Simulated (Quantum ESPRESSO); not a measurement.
## Fe3Co with and without spin polarisation

Does Fe3Co keep a moment from a parallel start?

Main program and level: Quantum ESPRESSO 7.5; PBE; plane waves with GBRV 1.5 PBE potentials, no spin-orbit coupling.

### 1. Set-up

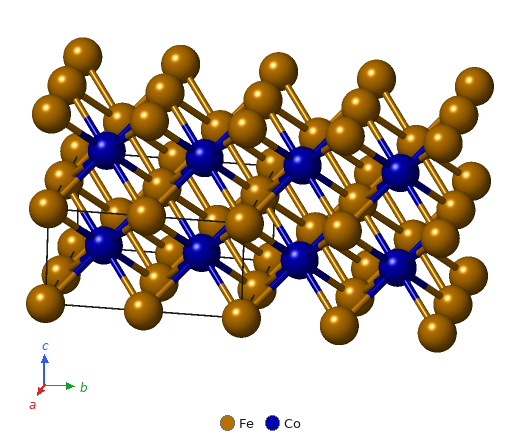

The cell as given, slightly off an axis (iron orange, cobalt blue). 1×2×2 cells are drawn. Some periodic images of atoms are drawn too.

The cell was typed by rule, not taken from a database of measured structures.

### 2. Run 1 (ferro ++++++++)

The signs are those of the starting moments on the seeded atoms, the atoms that are given a moment.

The input, pw.in:

```
&CONTROL
  calculation = 'scf'
  prefix = 'pwscf'
  outdir = './tmp'
  pseudo_dir = './pseudo'
  disk_io = 'nowf'
/
&SYSTEM
  ibrav = 0
  celldm(1) = 8
  nat = 8
  ntyp = 2
  ecutwfc = 40
  ecutrho = 280
  nbnd = 89
  occupations = 'smearing'
  smearing = 'fd'
  degauss = 0.00367493
  nspin = 2
  starting_magnetization(1) = 0.1562
  starting_magnetization(2) = 0.1
/
&ELECTRONS
  conv_thr = 1.6d-08
  electron_maxstep = 150
  mixing_beta = 0.3
/
ATOMIC_SPECIES
Fe     55.8450 fe_pbe_v1.5.uspp.F.UPF
Co     58.9332 co_pbe_v1.2.uspp.F.UPF
CELL_PARAMETERS alat
   1.3497368845140    0.0000000000000    0.0000000000000
   0.0000000000000    1.3497368845140    0.0000000000000
   0.0000000000000    0.0000000000000    0.6748684422570
ATOMIC_POSITIONS crystal
Fe      0.0000000000    0.0000000000    0.0000000000
Fe      0.2500000000    0.2500000000    0.5000000000
Fe      0.0000000000    0.5000000000    0.0000000000
Fe      0.2500000000    0.7500000000    0.5000000000
Fe      0.5000000000    0.0000000000    0.0000000000
Co      0.7500000000    0.2500000000    0.5000000000
Fe      0.5000000000    0.5000000000    0.0000000000
Co      0.7500000000    0.7500000000    0.5000000000
K_POINTS automatic
6 6 11 0 0 0
```

On the command line:

```sh
> OMP_NUM_THREADS=1 mpirun -n 4 pw.x -nk 4 -in pw.in > pw.out
```

Output:

```text
Program PWSCF v.7.5 starts

     Found identity + (  0.0000 -0.5000  0.0000) symmetry
     This is a supercell, fractional translations are disabled
     Message from routine setup:
     using ibrav=0 with symmetry is DISCOURAGED, use correct ibrav instead

     K-points division:     npool     =       4
     Subspace diagonalization in iterative solution of the eigenvalue problem:

     G-vector sticks info
     --------------------
     sticks:   dense  smooth     PW     G-vecs:    dense   smooth      PW
     Sum        2593    1481    441                49925    21525    3581

     Using Slab Decomposition

     bravais-lattice index     =            0
     lattice parameter (alat)  =       8.0000  a.u.
     unit-cell volume          =     629.4878 (a.u.)^3
     number of atoms/cell      =            8
     number of atomic types    =            2
     number of electrons       =       130.00
     number of Kohn-Sham states=           89
     kinetic-energy cutoff     =      40.0000  Ry
     charge density cutoff     =     280.0000  Ry
     scf convergence threshold =      1.6E-08
     mixing beta               =       0.3000
     number of iterations used =            8  plain     mixing
     Exchange-correlation= SLA  PW   PBE  PBE
                           (   1   4   3   4   0   0   0)

     celldm(1)=   8.000000  celldm(2)=   0.000000  celldm(3)=   0.000000
     celldm(4)=   0.000000  celldm(5)=   0.000000  celldm(6)=   0.000000

     crystal axes: (cart. coord. in units of alat)
               a(1) = (   1.349737   0.000000   0.000000 )
               a(2) = (   0.000000   1.349737   0.000000 )
               a(3) = (   0.000000   0.000000   0.674868 )

     reciprocal axes: (cart. coord. in units 2 pi/alat)
               b(1) = (  0.740885  0.000000  0.000000 )
               b(2) = (  0.000000  0.740885  0.000000 )
               b(3) = (  0.000000  0.000000  1.481770 )

     PseudoPot. # 1 for Fe read from file:
     fe_pbe_v1.5.uspp.F.UPF
     Pseudo is Ultrasoft + core correction, Zval = 16.0
     Generated by new atomic code, or converted to UPF format
     Using radial grid of  861 points,  6 beta functions with:
                l(1) =   0
                l(2) =   0
                l(3) =   1
                l(4) =   1
                l(5) =   2
                l(6) =   2
     Q(r) pseudized with  8 coefficients,  rinner =    1.000   1.000   1.000
                                                       1.000   1.000

     PseudoPot. # 2 for Co read from file:
     co_pbe_v1.2.uspp.F.UPF
     Pseudo is Ultrasoft + core correction, Zval = 17.0
     Generated by new atomic code, or converted to UPF format
     Using radial grid of  863 points,  6 beta functions with:
                l(1) =   0
                l(2) =   0
                l(3) =   1
                l(4) =   1
                l(5) =   2
                l(6) =   2
     Q(r) pseudized with  8 coefficients,  rinner =    1.200   1.200   1.200
                                                       1.200   1.200

     atomic species   valence    mass     pseudopotential
     Fe               16.00    55.84500     Fe( 1.00)
     Co               17.00    58.93320     Co( 1.00)

     Starting magnetic structure
     atomic species   magnetization
     Fe              0.156
     Co              0.100

      4 Sym. Ops. (no inversion) found

   Cartesian axes

     site n.     atom                  positions (alat units)
         1        Fe     tau(   1) = (   0.0000000   0.0000000   0.0000000  )
         2        Fe     tau(   2) = (   0.3374342   0.3374342   0.3374342  )
         3        Fe     tau(   3) = (   0.0000000   0.6748684   0.0000000  )
         4        Fe     tau(   4) = (   0.3374342   1.0123027   0.3374342  )
         5        Fe     tau(   5) = (   0.6748684   0.0000000   0.0000000  )
         6        Co     tau(   6) = (   1.0123027   0.3374342   0.3374342  )
         7        Fe     tau(   7) = (   0.6748684   0.6748684   0.0000000  )
         8        Co     tau(   8) = (   1.0123027   1.0123027   0.3374342  )

     number of k points=    96  Fermi-Dirac smearing, width (Ry)=  0.0037
                       cart. coord. in units 2pi/alat
        k(    1) = (   0.0000000   0.0000000   0.0000000), wk =   0.0025253
        k(    2) = (   0.0000000   0.0000000   0.1347064), wk =   0.0050505
        k(    3) = (   0.0000000   0.0000000   0.2694128), wk =   0.0050505
        k(    4) = (   0.0000000   0.0000000   0.4041192), wk =   0.0050505
        k(    5) = (   0.0000000   0.0000000   0.5388256), wk =   0.0050505
        [... 91 further k-points ...]

     Dense  grid:    49925 G-vectors     FFT dimensions: (  60,  60,  30)

     Smooth grid:    21525 G-vectors     FFT dimensions: (  45,  45,  24)

     Check: negative core charge=   -0.000063
     Generating pointlists ...
     new r_m :   0.2411 (alat units)  1.9287 (a.u.) for type    1
     new r_m :   0.2411 (alat units)  1.9287 (a.u.) for type    2

     Initial potential from superposition of free atoms

     starting charge     122.0000, renormalised to     130.0000
     Starting wfcs are  104 randomized atomic wfcs

     Self-consistent Calculation

     iteration #  1     ecut=    40.00 Ry     beta= 0.30
     Davidson diagonalization with overlap
     ethr =  1.00E-02,  avg # of iterations =  2.9

     total energy              =   -2070.65041354 Ry
     estimated scf accuracy    <      81.17266361 Ry

     total magnetization       =     8.01 Bohr mag/cell
     absolute magnetization    =     8.31 Bohr mag/cell

     iteration #  2     ecut=    40.00 Ry     beta= 0.30
     Davidson diagonalization with overlap
     ethr =  1.00E-02,  avg # of iterations =  3.0

     total energy              =   -2089.55579553 Ry
     estimated scf accuracy    <     194.97806396 Ry

     total magnetization       =     5.93 Bohr mag/cell
     absolute magnetization    =     6.39 Bohr mag/cell

     iteration #  3     ecut=    40.00 Ry     beta= 0.30
     Davidson diagonalization with overlap
     ethr =  1.00E-02,  avg # of iterations =  3.7

     total energy              =   -2095.52433354 Ry
     estimated scf accuracy    <      56.91839037 Ry

     total magnetization       =     8.05 Bohr mag/cell
     absolute magnetization    =     8.26 Bohr mag/cell

     [... further iterations left out ...]

     iteration # 29     ecut=    40.00 Ry     beta= 0.30
     Davidson diagonalization with overlap
     ethr =  2.69E-10,  avg # of iterations =  1.2

     total energy              =   -2099.09078593 Ry
     estimated scf accuracy    <       0.00000016 Ry

     total magnetization       =    18.93 Bohr mag/cell
     absolute magnetization    =    20.19 Bohr mag/cell

     iteration # 30     ecut=    40.00 Ry     beta= 0.30
     Davidson diagonalization with overlap
     ethr =  1.26E-10,  avg # of iterations =  1.4

     total energy              =   -2099.09078593 Ry
     estimated scf accuracy    <       0.00000010 Ry

     total magnetization       =    18.93 Bohr mag/cell
     absolute magnetization    =    20.19 Bohr mag/cell

     iteration # 31     ecut=    40.00 Ry     beta= 0.30
     Davidson diagonalization with overlap
     ethr =  7.88E-11,  avg # of iterations =  1.1

     total energy              =   -2099.09078594 Ry
     estimated scf accuracy    <       0.00000012 Ry

     total magnetization       =    18.93 Bohr mag/cell
     absolute magnetization    =    20.19 Bohr mag/cell

     iteration # 32     ecut=    40.00 Ry     beta= 0.30
     Davidson diagonalization with overlap
     ethr =  7.88E-11,  avg # of iterations =  1.0

     Magnetic moment per site  (integrated on atomic sphere of radius R)
     atom   1 (R=0.241)  charge= 14.3806  magn=  2.6883
     atom   2 (R=0.241)  charge= 14.4209  magn=  2.5052
     atom   3 (R=0.241)  charge= 14.3806  magn=  2.6882
     atom   4 (R=0.241)  charge= 14.4209  magn=  2.5052
     atom   5 (R=0.241)  charge= 14.3807  magn=  2.6882
     atom   6 (R=0.241)  charge= 15.5318  magn=  1.8492
     atom   7 (R=0.241)  charge= 14.3806  magn=  2.6883
     atom   8 (R=0.241)  charge= 15.5318  magn=  1.8492

     End of self-consistent calculation

     Number of k-points >= 100: set verbosity='high' to print the bands.

     the Fermi energy is    17.6729 ev

!    total energy              =   -2099.09078595 Ry
     estimated scf accuracy    <          3.4E-09 Ry
     smearing contrib. (-TS)   =      -0.00206159 Ry
     internal energy E=F+TS    =   -2099.08872435 Ry

     The total energy is F=E-TS. E is the sum of the following terms:
     one-electron contribution =   -1020.46217730 Ry
     hartree contribution      =     586.47455387 Ry
     xc contribution           =    -240.81003775 Ry
     ewald contribution        =   -1424.29106318 Ry

     total magnetization       =    18.93 Bohr mag/cell
     absolute magnetization    =    20.19 Bohr mag/cell

     convergence has been achieved in  32 iterations

=------------------------------------------------------------------------------=
   JOB DONE.
=------------------------------------------------------------------------------=
```

Wall time 12 min (4 MPI ranks of Intel Xeon at 2.70GHz, shared host); peak memory 1.2 GiB.

Spin moment in the atom's sphere by atom:

```
atom  spin moment in the atom's sphere (μB)
 Fe1                                   2.69
 Fe2                                   2.51
 Fe3                                   2.69
 Fe4                                   2.51
 Fe5                                   2.69
 Co6                                   1.85
 Fe7                                   2.69
 Co8                                   1.85
```

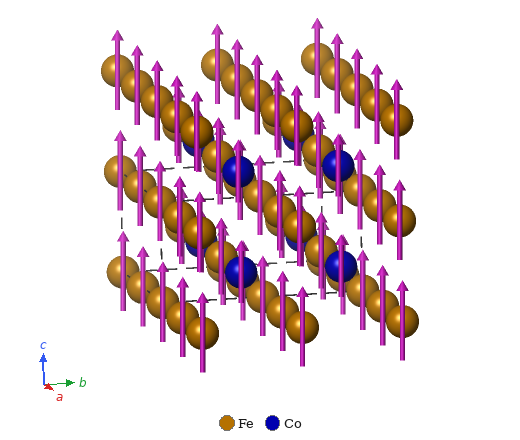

Spin moment in the atom's sphere as arrows, the longest 2.69 μB. Up and down stand for the sign. Arrows give size and sign along the axis of quantisation, drawn up and down the page. 2×1×2 cells are drawn. Some periodic images of atoms are drawn too.

This step gave:

```yaml
smearing_term_ts: 0.02805 eV
magnetization: 18.93 μB
absolute_magnetization: 20.19 μB
final_state: ferromagnetic
```

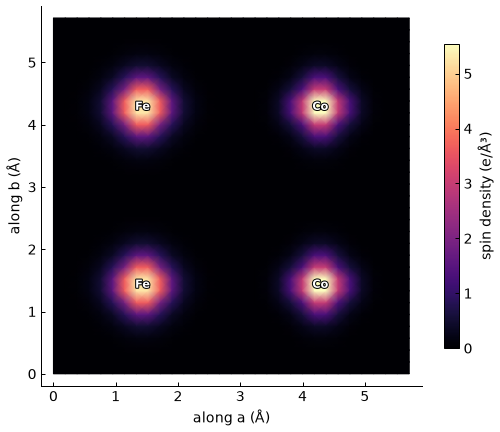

Spin density in the ab plane at fractional z = 0.500, with atoms of Fe and Co within 0.2 Å of it.

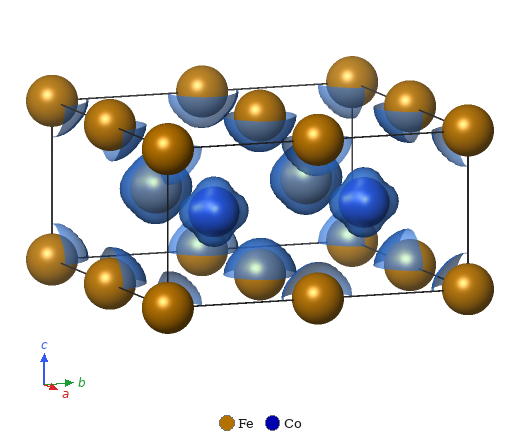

Surface of spin density = 0.64 e/Å³, which holds about 70 % of the integral of its size.

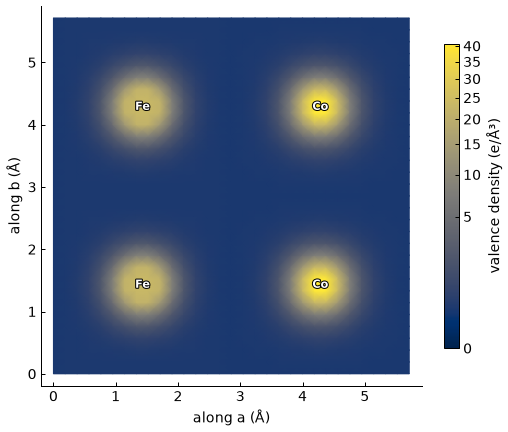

Valence density in the ab plane at fractional z = 0.500, with atoms of Fe and Co within 0.2 Å of it. It is the smooth field of the valence electrons, not physical close to the nuclei. The colour scale is stretched toward low values.

### 3. Run 2 (no spin polarisation)

Edit pw.in of step 2 so:

```diff
@@ -14,3 +14,3 @@
   ecutrho = 280
-  nbnd = 89
+  nbnd = 80
   occupations = 'smearing'
@@ -18,5 +18,2 @@
   degauss = 0.00367493
-  nspin = 2
-  starting_magnetization(1) = 0.1562
-  starting_magnetization(2) = 0.1
 /
```

Output:

```text
[banner, memory and clock lines left out]
Program PWSCF v.7.5 starts

     Found identity + (  0.0000 -0.5000  0.0000) symmetry
     This is a supercell, fractional translations are disabled
     Message from routine setup:
     using ibrav=0 with symmetry is DISCOURAGED, use correct ibrav instead

     bravais-lattice index     =            0
     lattice parameter (alat)  =       8.0000  a.u.
     unit-cell volume          =     629.4878 (a.u.)^3
     number of atoms/cell      =            8
     number of atomic types    =            2
     number of electrons       =       130.00
     number of Kohn-Sham states=           80
     kinetic-energy cutoff     =      40.0000  Ry
     charge density cutoff     =     280.0000  Ry
     scf convergence threshold =      1.6E-08
     mixing beta               =       0.3000
     number of iterations used =            8  plain     mixing
     Exchange-correlation= SLA  PW   PBE  PBE
                           (   1   4   3   4   0   0   0)

     celldm(1)=   8.000000  celldm(2)=   0.000000  celldm(3)=   0.000000
     celldm(4)=   0.000000  celldm(5)=   0.000000  celldm(6)=   0.000000

     crystal axes: (cart. coord. in units of alat)
               a(1) = (   1.349737   0.000000   0.000000 )
               a(2) = (   0.000000   1.349737   0.000000 )
               a(3) = (   0.000000   0.000000   0.674868 )

     reciprocal axes: (cart. coord. in units 2 pi/alat)
               b(1) = (  0.740885  0.000000  0.000000 )
               b(2) = (  0.000000  0.740885  0.000000 )
               b(3) = (  0.000000  0.000000  1.481770 )

     PseudoPot. # 1 for Fe read from file:
     fe_pbe_v1.5.uspp.F.UPF
     Pseudo is Ultrasoft + core correction, Zval = 16.0

     PseudoPot. # 2 for Co read from file:
     co_pbe_v1.2.uspp.F.UPF
     Pseudo is Ultrasoft + core correction, Zval = 17.0

     atomic species   valence    mass     pseudopotential
     Fe               16.00    55.84500     Fe( 1.00)
     Co               17.00    58.93320     Co( 1.00)

      4 Sym. Ops. (no inversion) found

   Cartesian axes

     site n.     atom                  positions (alat units)
         1        Fe     tau(   1) = (   0.0000000   0.0000000   0.0000000  )
         2        Fe     tau(   2) = (   0.3374342   0.3374342   0.3374342  )
         3        Fe     tau(   3) = (   0.0000000   0.6748684   0.0000000  )
         4        Fe     tau(   4) = (   0.3374342   1.0123027   0.3374342  )
         5        Fe     tau(   5) = (   0.6748684   0.0000000   0.0000000  )
         6        Co     tau(   6) = (   1.0123027   0.3374342   0.3374342  )
         7        Fe     tau(   7) = (   0.6748684   0.6748684   0.0000000  )
         8        Co     tau(   8) = (   1.0123027   1.0123027   0.3374342  )

     number of k points=    96  Fermi-Dirac smearing, width (Ry)=  0.0037
                       cart. coord. in units 2pi/alat
        k(    1) = (   0.0000000   0.0000000   0.0000000), wk =   0.0050505
        k(    2) = (   0.0000000   0.0000000   0.1347064), wk =   0.0101010
        k(    3) = (   0.0000000   0.0000000   0.2694128), wk =   0.0101010
        k(    4) = (   0.0000000   0.0000000   0.4041192), wk =   0.0101010
        k(    5) = (   0.0000000   0.0000000   0.5388256), wk =   0.0101010
        [... 91 further k-points ...]

     Dense  grid:    49925 G-vectors     FFT dimensions: (  60,  60,  30)

     Smooth grid:    21525 G-vectors     FFT dimensions: (  45,  45,  24)

     Check: negative core charge=   -0.000063

     Initial potential from superposition of free atoms

     starting charge     122.0000, renormalised to     130.0000
     Starting wfcs are  104 randomized atomic wfcs

     Self-consistent Calculation

     iteration #  1     ecut=    40.00 Ry     beta= 0.30
     Davidson diagonalization with overlap
     ethr =  1.00E-02,  avg # of iterations =  2.8

     total energy              =   -2068.90129038 Ry
     estimated scf accuracy    <      84.48966115 Ry

     iteration #  2     ecut=    40.00 Ry     beta= 0.30
     Davidson diagonalization with overlap
     ethr =  1.00E-02,  avg # of iterations =  3.8

     total energy              =   -2091.10450680 Ry
     estimated scf accuracy    <     202.80644299 Ry

     [... further iterations left out ...]

     iteration # 31     ecut=    40.00 Ry     beta= 0.30
     Davidson diagonalization with overlap
     ethr =  2.54E-10,  avg # of iterations =  1.0

     total energy              =   -2098.71792787 Ry
     estimated scf accuracy    <       0.00000019 Ry

     iteration # 32     ecut=    40.00 Ry     beta= 0.30
     Davidson diagonalization with overlap
     ethr =  1.45E-10,  avg # of iterations =  1.0

     End of self-consistent calculation

     [... lines left out ...]
     the Fermi energy is    17.4552 ev

!    total energy              =   -2098.71792787 Ry
     estimated scf accuracy    <          8.6E-09 Ry
     smearing contrib. (-TS)   =      -0.01962288 Ry
     internal energy E=F+TS    =   -2098.69830499 Ry

     The total energy is F=E-TS. E is the sum of the following terms:
     one-electron contribution =   -1019.92863613 Ry
     hartree contribution      =     585.00750726 Ry
     xc contribution           =    -239.48611295 Ry
     ewald contribution        =   -1424.29106318 Ry

     convergence has been achieved in  32 iterations
```

Elapsed: 4.7 min, on 4 MPI ranks; peak memory 0.79 GiB.

This step gave:

* smearing term TS: 0.2670 eV
* final state: non-magnetic (no spin polarisation)

### 4. Ranking

An order is kept where moments of 0.15 μB or more survive with the typed signs; meshes match where a doubled cell samples the same k points as the first cell.

Orders:

| start | final state | typed order kept | energy over the lowest (meV a seeded atom) | largest site moment (μB) | net moment (μB a cell of the first run) | mesh matched | CPU time (s) |
| --- | --- | --- | --- | --- | --- | --- | --- |
| ferro ++++++++ | ferromagnetic | yes | 0 | 2.688 | 18.93 | yes | 2948 |
| no spin polarisation | non-magnetic | - | 634.1 | 0 | 0 | yes | 1125 |

### 5. Results

| Item | Value |
| --- | --- |
| state found | ferromagnetic (from ferro ++++++++) |
| largest site moment | 2.69 μB |
| state without moments | 634 meV a seeded atom higher |

No opposed start was run, so this says nothing of the order that the crystal takes. The cell was built by rule and the atoms were not relaxed, which can move these energies.

[Logs and program files are shortened in this print: banners, set-up blocks, solver, clock and traceback lines can be left out without a mark of their own.]

[Logs are printed without paths, hosts, clocks, repeated set-up lines and the standing remarks that a program may print on its own settings, such as how far it seeks lower states.]

[Hosts, paths, dates, database ids (printed as entryN), source tags and the programs' standing remarks are cut or masked in the printed files.]

[Where a cell is said to come from a database of computed structures, the database is the Materials Project.]
